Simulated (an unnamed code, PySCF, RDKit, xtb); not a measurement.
# Isomers of TaN3H5Cl, a sample narrowed down, part 2 of 2

Which of a sample of isomers of TaN3H5Cl is the most stable in the gas at 298.15 K, and what are its properties? The sample is small against all isomers, and the most stable one of this formula need not be in it. One structure proposed beforehand is put among the starts (marked given), to see whether the search confirms or beats it.

xtb, the unnamed code and PySCF; isolated molecules. The steps go on from the part before.

**11. c063at at CCSD(T)/def2-SVP**

The input, input.yaml:

```yaml
crystal:
  periodic: [false, false, false]
  atoms:
    - {symbol: Cl, position_ang: [1.911219, 1.209488, -1.991125]}
    - {symbol: "N", position_ang: [-1.547103, 0.803447, -1.257371]}
    - {symbol: "N", position_ang: [0.694850, -1.514100, -0.028574]}
    - {symbol: N, position_ang: [-0.071281, 0.819802, 1.290577]}
    - {symbol: Ta, position_ang: [0.233127, 0.325029, -0.601554]}
    - {symbol: H, position_ang: [-2.513779, 0.496849, -1.371854]}
    - {symbol: H, position_ang: [1.126735, -1.776978, 0.858521]}
    - {symbol: H, position_ang: [0.586011, -2.349675, -0.599363]}
    - {symbol: H, position_ang: [-0.351644, 0.174653, 2.031582]}
    - {symbol: H, position_ang: [0.015066, 1.760383, 1.672061]}
basis:
  gaussian:
    orbitals: def2-SVP
magnetization:
  spin_polarized: true
  initial_magnetization: 2
correlation:
  method: ccsd_t
  frozen_orbitals: {Cl: 5, H: 0, Ta: 0, "N": 1}
scf:
  omitted_lower_state_checks: [cluster_reference]
```

Command:

```bash
$ dft run input.yaml --threads 2 --pin off --max-ram 5220MiB --events-out events.jsonl --progress --plain --runs-dir runs
```

The program printed (excerpt; [...] marks lines left out):

```text
Warning: RAYON_NUM_THREADS=2 ignored (pool sized by the plan → 2); use --threads N
Functional definition: HF
  name "HF"
[...]
1164 factors; integrals over basis functions are off by at most 1.1e-3 eV
[...]
mean field -18557.22203265 eV, -681.9653311632 hartree, gradient 4.2e-6 eV, S^2 2.014106; 7 other end points of the search recorded, 0 dependent functions left out
8 core orbitals not correlated: weight in the atoms' cores, before any rotation towards them, 1.000 or more for the frozen orbitals, at most 0.000 for the correlated occupied ones
reference -18557.22203265 eV, -681.9653311632 hartree; 21, 19 occupied and 88, 90 virtual orbitals, 1164 factors
second order -23.82786476 eV of doubles, -0.00000000 eV of singles
cycle   1  -23.95948767 eV  change   -1.3e-1 eV  update   1.6e-1
[...]
cycle  19  -24.90757012 eV  change    5.2e-6 eV  update   4.8e-5
perturbative correction -0.88329447 eV, -0.0324604732 hartree
Total energy: -18583.01289725 eV, -682.9131279554 hartree
Checks for a lower state left out: cluster_reference
```

It took 46 s on 2 threads of Intel Xeon 6975P-C (Granite Rapids), shared host; peak memory 1.8 GiB.

**12. Putting it together**

Energies in kcal/mol from c063a; G adds the thermal terms to the CCSD(T)/def2-SVP + MP2/def2-TZVPP - MP2/def2-SVP energy.

```tsv
label	SMILES	spin	PBE0-D4/def2-SVP	HF/def2-SVP	MP2/def2-SVP	CCSD(T)/def2-SVP + MP2/def2-TZVPP - MP2/def2-SVP	G	share at equilibrium	T1
c063a	[NH]=[Ta]([NH2])([NH2])[Cl]	singlet	0.0	0.0	0.0	0.0	0.0	100.0 %	0.019
c063at	[NH]=[Ta]([NH2])([NH2])[Cl]	triplet	70.8	43.4	92.3	77.4	77.2	< 0.1 %	0.027
c880t	[NH2][N]1[NH2][TaH]1[Cl] ‡	triplet	129.4	106.8	153.1	146.2	147.0	< 0.1 %	0.019
```

‡ marks the bonded skeleton alone, with all bonds drawn single: no Lewis structure was assigned that passes a check against the bond lengths.

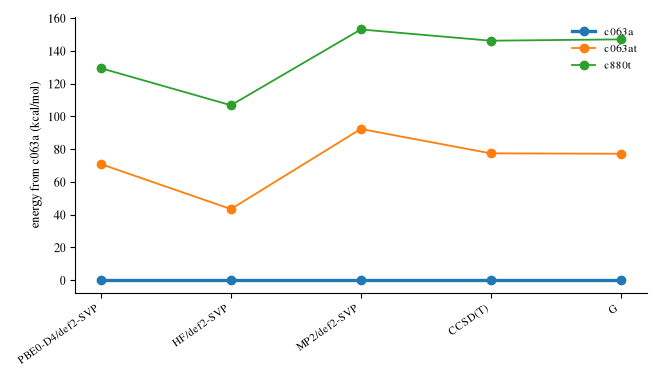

The finalists at each level, measured from c063a.

Lowest found: c063a, `[NH]=[Ta]([NH2])([NH2])[Cl]`, a singlet. Bond lengths: Cl1–Ta5 2.353 Å, N2–Ta5 1.761 Å, N3–Ta5 1.978 Å, N4–Ta5 1.978 Å, N2–H6 1.013 Å, N3–H7 1.018 Å, N3–H8 1.015 Å, N4–H9 1.015 Å, N4–H10 1.018 Å. Some angles: Cl1–Ta5–N2 114.0°, Cl1–Ta5–N3 110.4°, Cl1–Ta5–N4 110.4°, N2–Ta5–N3 105.2°, N2–Ta5–N4 105.2°, N3–Ta5–N4 111.4°, Ta5–N2–H6 171.4°, Ta5–N3–H7 123.5°, Ta5–N3–H8 126.8°, Ta5–N4–H9 126.8°.

```xyz
10

Cl    1.6809    1.5488   -1.6295
N    -1.4719    0.2154   -1.0885
N     0.7320   -1.6056   -0.2693
N    -0.1086    1.0649    1.4143
Ta    0.1409    0.2784   -0.3832
H    -2.3419    0.2666   -1.6041
H     1.5896   -1.8993    0.1949
H     0.2110   -2.4248   -0.5658
H    -0.9839    1.3711    1.8273
H     0.6350    1.1334    2.1068
```

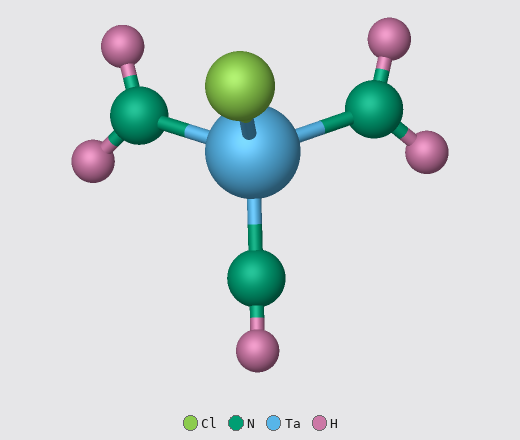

The lowest structure found, seen from a chosen angle (chlorine green, nitrogen teal, tantalum blue, hydrogen pink).

**13. Density, orbitals and dipole (PBE0/def2-TZVPD)**

The input, input.yaml:

```yaml
crystal:
  periodic: [false, false, false]
  atoms:
    - symbol: Cl
      position_ang: [1.680859, 1.548849, -1.629537]
    - symbol: N
      position_ang: [-1.471865, 0.215388, -1.088468]
    - symbol: "N"
      position_ang: [0.732027, -1.605563, -0.269333]
    - symbol: N
      position_ang: [-0.108574, 1.064898, 1.414251]
    - symbol: Ta
      position_ang: [0.140943, 0.278369, -0.383158]
    - symbol: H
      position_ang: [-2.341890, 0.266573, -1.604060]
    - symbol: H
      position_ang: [1.589578, -1.899286, 0.194874]
    - symbol: H
      position_ang: [0.211017, -2.424849, -0.565803]
    - symbol: H
      position_ang: [-0.983872, 1.371135, 1.827349]
    - symbol: H
      position_ang: [0.634976, 1.133383, 2.106785]
basis:
  gaussian: {orbitals: def2-TZVPD}
total_charge: 0
hamiltonian: {xc: pbe0}
output: {forces: true, orbitals: {seedname: orbitals}}
```

Command:

```bash
$ dft run input.yaml --threads 2 --pin off --max-ram 5220MiB --events-out events.jsonl --progress --plain --runs-dir runs
```

The program printed (excerpt; [...] marks lines left out):

```text
Warning: RAYON_NUM_THREADS=2 ignored (pool sized by the plan → 2); use --threads N
[... 2 set-up lines as earlier in the session ...]
[...]
1535 factors; their error is unknown
[...]
mean field -18623.66968489 eV, -684.4072373429 hartree, gradient 2.6e-5 eV, S^2 0.000000; 0 other end points of the search recorded, 0 dependent functions left out
[...]
reference -18623.66974322 eV, -684.4072394867 hartree; 28, 28 occupied and 217, 217 virtual orbitals, 1535 factors
Total energy: -18623.66974322 eV, -684.4072394867 hartree
Atom 0 at     1.680859     1.548849    -1.629537 Å, force    -0.109091    -0.094996     0.096234 eV/Å
Atom 1 at    -1.471865     0.215388    -1.088468 Å, force    -0.193470     0.032291    -0.147996 eV/Å
Atom 2 at     0.732027    -1.605563    -0.269333 Å, force     0.144365    -0.341435     0.045818 eV/Å
Atom 3 at    -0.108574     1.064898     1.414251 Å, force    -0.006090     0.136988     0.347383 eV/Å
Atom 4 at     0.140943     0.278369    -0.383158 Å, force     0.007178     0.053227    -0.080362 eV/Å
Atom 5 at    -2.341890     0.266573    -1.604060 Å, force     0.222605    -0.017427     0.138814 eV/Å
Atom 6 at     1.589578    -1.899286     0.194874 Å, force    -0.238634     0.083268    -0.129576 eV/Å
Atom 7 at     0.211017    -2.424849    -0.565803 Å, force     0.133631     0.262042     0.074442 eV/Å
Atom 8 at    -0.983872     1.371135     1.827349 Å, force     0.245945    -0.094688    -0.150480 eV/Å
Atom 9 at     0.634976     1.133383     2.106785 Å, force    -0.206440    -0.019270    -0.194278 eV/Å
Dipole moment:    -0.101847    -0.360718     0.521305 e Å
```

Wall time 6.3 s (2 threads of Intel Xeon 6975P-C (Granite Rapids), shared host); peak memory 0.78 GiB.

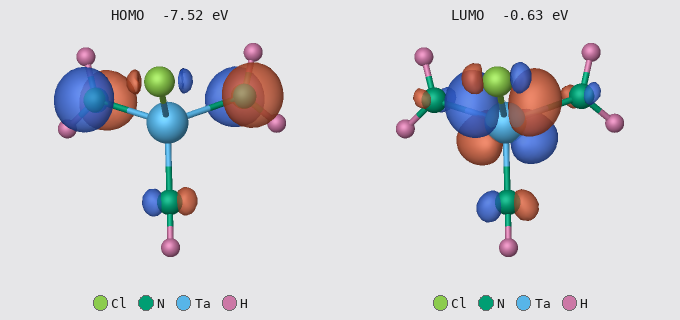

Frontier orbitals of this run, surfaces at ±0.2 Å^-3/2.

**14. Electronic excitations (TD-PBE0/def2-SVPD)**

An in-house driver calls PySCF's response routines at TD-PBE0/def2-SVPD; it has no typed input.

The program printed:

```text
coarse grid: 42912 points
cycle   1  E = -683.4308406366  dE = -1.231e+01  |g| = 1.542e+00  |ddm| = 9.116e+00
cycle   2  E = -682.8660271758  dE =  5.648e-01  |g| = 1.963e+00  |ddm| = 4.880e+00
cycle   3  E = -684.0271314548  dE = -1.161e+00  |g| = 3.666e-01  |ddm| = 3.356e+00
cycle   4  E = -684.0262341931  dE =  8.973e-04  |g| = 3.887e-01  |ddm| = 7.458e-01
cycle   5  E = -684.0601783959  dE = -3.394e-02  |g| = 3.452e-02  |ddm| = 3.849e-01
cycle   6  E = -684.0604757156  dE = -2.973e-04  |g| = 1.193e-02  |ddm| = 9.325e-02
cycle   7  E = -684.0605158148  dE = -4.010e-05  |g| = 2.504e-03  |ddm| = 2.273e-02
cycle   8  E = -684.0605170095  dE = -1.195e-06  |g| = 1.408e-03  |ddm| = 4.740e-03
final grid: 87136 points
cycle   9  E = -684.0604893376  dE =  1.463e-06  |g| = 2.884e-03  |ddm| = 6.457e-03
cycle  10  E = -684.0604803424  dE =  8.995e-06  |g| = 6.823e-03  |ddm| = 9.685e-03
cycle  11  E = -684.0604911051  dE = -1.076e-05  |g| = 9.375e-04  |ddm| = 6.769e-03
cycle  12  E = -684.0604913079  dE = -2.028e-07  |g| = 6.034e-05  |ddm| = 8.725e-04
cycle  13  E = -684.0604913087  dE = -8.256e-10  |g| = 1.067e-05  |ddm| = 1.208e-04
converged SCF energy = -684.0604913087

Static polarisability (au): isotropic 81.523, principal 79.367 79.948 85.255

Singlet excitations
state   eV       nm        f      main configurations
  1   5.4092    229.2   0.00091   H-1->L 0.93
  2   5.4921    225.8   0.03610   H->L 0.86
  3   5.8084    213.5   0.00411   H->L+2 0.62, H->L+3 0.13, H-3->L 0.09
  4   5.8389    212.3   0.00665   H-2->L 0.65, H-1->L+1 0.15
  5   5.8419    212.2   0.01331   H->L+1 0.44, H-2->L+1 0.32, H->L+2 0.15
  6   6.0063    206.4   0.01221   H-2->L+1 0.41, H-3->L 0.29, H->L+1 0.26
  7   6.0584    204.6   0.01880   H-1->L+1 0.74, H-1->L+2 0.09
  8   6.2543    198.2   0.00489   H->L+3 0.40, H-2->L+2 0.30, H-2->L+3 0.12

Triplet excitations (Tamm-Dancoff, eV): 4.8312 4.9798 5.0878
```

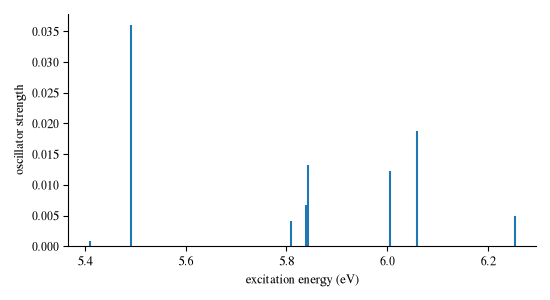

Vertical excitations as sticks.

The roots found:

```tsv
excited state	energy (eV)	strength
1	5.409	0.0009
2	5.492	0.0361
3	5.808	0.0041
4	5.839	0.0066
5	5.842	0.0133
6	6.006	0.0122
7	6.058	0.0188
8	6.254	0.0049
```

**15. The cation at the same geometry (PBE0/def2-TZVPD)**

The input, input.yaml:

```yaml
crystal:
  periodic: [false, false, false]
  atoms:
    - {symbol: Cl, position_ang: [1.680859, 1.548849, -1.629537]}
    - {symbol: N, position_ang: [-1.471865, 0.215388, -1.088468]}
    - {symbol: N, position_ang: [0.732027, -1.605563, -0.269333]}
    - {symbol: N, position_ang: [-0.108574, 1.064898, 1.414251]}
    - {symbol: Ta, position_ang: [0.140943, 0.278369, -0.383158]}
    - {symbol: H, position_ang: [-2.341890, 0.266573, -1.604060]}
    - {symbol: H, position_ang: [1.589578, -1.899286, 0.194874]}
    - {symbol: H, position_ang: [0.211017, -2.424849, -0.565803]}
    - {symbol: H, position_ang: [-0.983872, 1.371135, 1.827349]}
    - {symbol: H, position_ang: [0.634976, 1.133383, 2.106785]}
basis:
  gaussian:
    orbitals: def2-TZVPD
total_charge: 1
magnetization:
  spin_polarized: true
  initial_magnetization: 1
hamiltonian:
  xc: {name: PBE0}
```

Command:

```bash
$ dft run input.yaml --threads 2 --pin off --max-ram 5220MiB --events-out events.jsonl --progress --plain --runs-dir runs
```

The program printed:

```text
Warning: RAYON_NUM_THREADS=2 ignored (pool sized by the plan → 2); use --threads N
[... 2 set-up lines as earlier in the session ...]
  parameter a = 0.25
  parameter kappa = 0.804
  parameter beta = 0.06672455060314922
  exchange = (1 - a)*pbe_x(kappa = kappa, mu = beta*pi^2/3) + a*exact_x
  correlation = pbe_c(beta = beta)
1535 factors; their error is unknown
mean field evaluation 1: about -18579.5828 eV, gradient 9.3e1 eV
mean field evaluation 2: about -18391.1709 eV, gradient 2.0e2 eV
mean field evaluation 4: about -18599.4295 eV, gradient 5.6e1 eV
mean field evaluation 8: about -18614.3127 eV, gradient 1.6e0 eV
mean field evaluation 16: about -18614.3725 eV, gradient 3.7e-2 eV
mean field evaluation 32: about -18614.3726 eV, gradient 2.5e-4 eV
mean field evaluation 64: about -18613.7508 eV, gradient 3.9e0 eV
mean field -18614.37260216 eV, -684.0655758544 hartree, gradient 1.4e-5 eV, S^2 0.787226; 7 other end points of the search recorded, 0 dependent functions left out
reference -18614.37265391 eV, -684.0655777564 hartree; 28, 27 occupied and 217, 218 virtual orbitals, 1535 factors
Total energy: -18614.37265391 eV, -684.0655777564 hartree
```

Wall time 26 s (2 threads of Intel Xeon 6975P-C (Granite Rapids), shared host); peak memory 0.96 GiB.

Difference from the parent: 9.30 eV.

**16. The anion at the same geometry (PBE0/def2-TZVPD)**

The input, input.yaml:

```yaml
basis:
  gaussian:
    orbitals: def2-TZVPD
crystal:
  periodic: [false, false, false]
  atoms:
    - {symbol: Cl, position_ang: [1.680859, 1.548849, -1.629537]}
    - {symbol: "N", position_ang: [-1.471865, 0.215388, -1.088468]}
    - {symbol: N, position_ang: [0.732027, -1.605563, -0.269333]}
    - {symbol: "N", position_ang: [-0.108574, 1.064898, 1.414251]}
    - {symbol: Ta, position_ang: [0.140943, 0.278369, -0.383158]}
    - {symbol: H, position_ang: [-2.341890, 0.266573, -1.604060]}
    - {symbol: H, position_ang: [1.589578, -1.899286, 0.194874]}
    - {symbol: H, position_ang: [0.211017, -2.424849, -0.565803]}
    - {symbol: H, position_ang: [-0.983872, 1.371135, 1.827349]}
    - {symbol: H, position_ang: [0.634976, 1.133383, 2.106785]}
total_charge: -1
magnetization:
  spin_polarized: true
  initial_magnetization: 1
hamiltonian:
  xc: pbe0
scf:
  lower_state_search: "off"
```

Command:

```bash
$ dft run input.yaml --threads 2 --pin off --max-ram 5220MiB --events-out events.jsonl --progress --plain --runs-dir runs
```

The program printed (excerpt; [...] marks lines left out):

```text
Warning: RAYON_NUM_THREADS=2 ignored (pool sized by the plan → 2); use --threads N
[... 2 set-up lines as earlier in the session ...]
[...]
1535 factors; their error is unknown
[...]
mean field -18622.96211505 eV, -684.3812346310 hartree, gradient 8.5e-6 eV, S^2 0.750346; 0 other end points of the search recorded, 0 dependent functions left out
reference -18622.96216796 eV, -684.3812365753 hartree; 29, 28 occupied and 216, 217 virtual orbitals, 1535 factors
Total energy: -18622.96216796 eV, -684.3812365753 hartree
Checks for a lower state left out: stability, starts, cluster_reference, orbital_swaps, neighbouring_geometries, increment
```

It took 7.8 s on 2 threads of Intel Xeon 6975P-C (Granite Rapids), shared host; peak memory 0.84 GiB.

Parent less the species with the added electron: -0.71 eV. The extra electron isn't bound at this geometry, so the number measures the basis, not the molecule.

**17. The triplet at the same geometry (PBE0/def2-TZVPD)**

The input, input.yaml:

```yaml
basis:
  gaussian:
    orbitals: def2-TZVPD
crystal:
  periodic: [false, false, false]
  atoms:
    - {symbol: Cl, position_ang: [1.680859, 1.548849, -1.629537]}
    - {symbol: N, position_ang: [-1.471865, 0.215388, -1.088468]}
    - {symbol: "N", position_ang: [0.732027, -1.605563, -0.269333]}
    - {symbol: N, position_ang: [-0.108574, 1.064898, 1.414251]}
    - {symbol: Ta, position_ang: [0.140943, 0.278369, -0.383158]}
    - {symbol: H, position_ang: [-2.341890, 0.266573, -1.604060]}
    - {symbol: H, position_ang: [1.589578, -1.899286, 0.194874]}
    - {symbol: H, position_ang: [0.211017, -2.424849, -0.565803]}
    - {symbol: H, position_ang: [-0.983872, 1.371135, 1.827349]}
    - {symbol: H, position_ang: [0.634976, 1.133383, 2.106785]}
magnetization:
  spin_polarized: true
  initial_magnetization: 2
hamiltonian:
  xc: pbe0
```

Command:

```bash
$ dft run input.yaml --threads 2 --pin off --max-ram 5220MiB --events-out events.jsonl --progress --plain --runs-dir runs
```

The program printed (excerpt; [...] marks lines left out):

```text
Warning: RAYON_NUM_THREADS=2 ignored (pool sized by the plan → 2); use --threads N
[... 7 set-up lines as earlier in the session ...]
1535 factors; their error is unknown
mean field evaluation 1: about -18591.9629 eV, gradient 7.9e1 eV
mean field evaluation 2: about -18432.7199 eV, gradient 1.7e2 eV
mean field evaluation 4: about -18608.4200 eV, gradient 4.6e1 eV
mean field evaluation 8: about -18618.7731 eV, gradient 1.4e0 eV
mean field evaluation 16: about -18618.8227 eV, gradient 7.1e-2 eV
mean field evaluation 32: about -18618.8663 eV, gradient 2.6e-4 eV
mean field evaluation 64: about -18618.6617 eV, gradient 1.4e0 eV
mean field -18618.86632440 eV, -684.2307171007 hartree, gradient 1.6e-6 eV, S^2 2.005938; 7 other end points of the search recorded, 0 dependent functions left out
reference -18618.86638717 eV, -684.2307194074 hartree; 29, 27 occupied and 216, 218 virtual orbitals, 1535 factors
Total energy: -18618.86638717 eV, -684.2307194074 hartree
```

Wall time 29 s (2 threads of Intel Xeon 6975P-C (Granite Rapids), shared host); peak memory 1.3 GiB.

It lies 4.80 eV above the singlet.

**18. Results**

This closing draws on all 2 parts.

| quantity | value |
| --- | --- |
| lowest structure found | [NH]=[Ta]([NH2])([NH2])[Cl], singlet |
| next finalist | [NH]=[Ta]([NH2])([NH2])[Cl], triplet, 77.2 kcal/mol higher in G |
| share at equilibrium, among the finalists | 100.0 % |
| funnel | 8 starts, 4 minima at GFN2-xTB, 7 screening runs, 3 relaxed, 3 ranked |
| dipole moment (PBE0/def2-TZVPD) | 3.08 D |
| HOMO energy (PBE0/def2-TZVPD) | -7.52 eV |
| LUMO energy (PBE0/def2-TZVPD) | -0.63 eV |
| HOMO–LUMO gap (PBE0/def2-TZVPD) | 6.89 eV |
| lowest excitation (TD-PBE0/def2-SVPD) | 5.41 eV (f = 0.001) |
| lowest triplet excitation, same level, Tamm-Dancoff | 4.83 eV |
| vertical ionisation energy | 9.30 eV |
| vertical electron affinity | -0.71 eV (unbound: the value depends on the basis) |
| vertical triplet less singlet | +4.80 eV |

In words: The search ends on `[NH]=[Ta]([NH2])([NH2])[Cl]`. Among the finalists first place is clear (77.2 kcal/mol); structures outside the list aren't covered. PBE0-D4/def2-SVP, HF/def2-SVP and MP2/def2-SVP already put its bonding pattern lowest among the structures in one piece. Spin-orbit coupling, which matters for elements this heavy, is left out. The structure proposed beforehand is the winner. The search is not exhaustive (a finite list of starts, one conformer a finalist), so a lower isomer can't be ruled out. Only 1 drawn pattern was tried, so whole families of isomers are missing, and the result ranks this sample alone. The lowest isomer need not be the one that is made and kept in a bottle, which depends on barriers.
